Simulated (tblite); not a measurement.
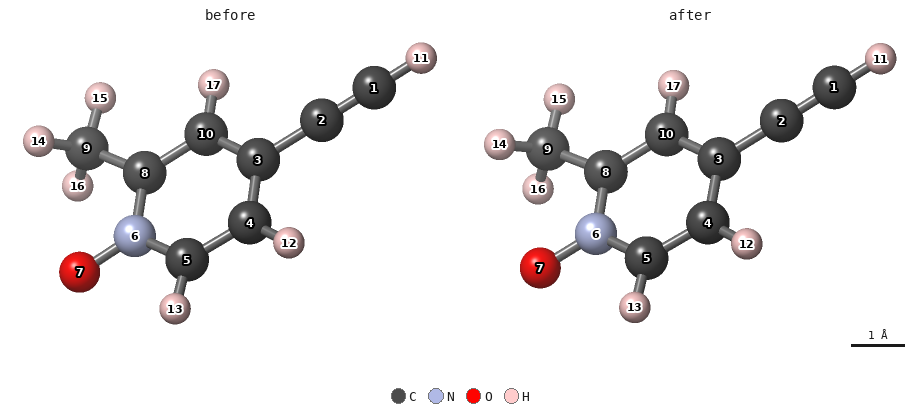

The structure of C$_{8}$H$_{7}$NO before (left) and after (right) a relaxation, at one scale.

A ball-and-stick model, seen at a tilt.

These are results of tblite, GFN2-xTB geometry optimisation, gas phase, not measurements. 

Q: Summarise the run.

A: After 24 geometry steps the energy has fallen by 0.156 eV. The atom that moves furthest after the best rigid fit is O7 (0.090 Å). By element the largest moves are O 0.090 Å, H 0.077 Å, N 0.048 Å, C 0.046 Å. Among the contacts that change: C5–N6 1.389 → 1.353 Å, C4–C5 1.401 → 1.371 Å, C2–C3 1.439 → 1.411 Å, C9–H15 1.108 → 1.085 Å. Bond angles that change, for instance: C4–C3–C10 120.6° → 117.5°, H14–C9–H16 109.2° → 106.6°, H15–C9–H16 107.5° → 110.0°.

The GFN2-xTB geometry optimisation behind this (17 atoms in its input) took 0.27 s on one thread of Arm Neoverse N1, with a peak memory of 0.18 GiB. The host was shared, so the time is rough.
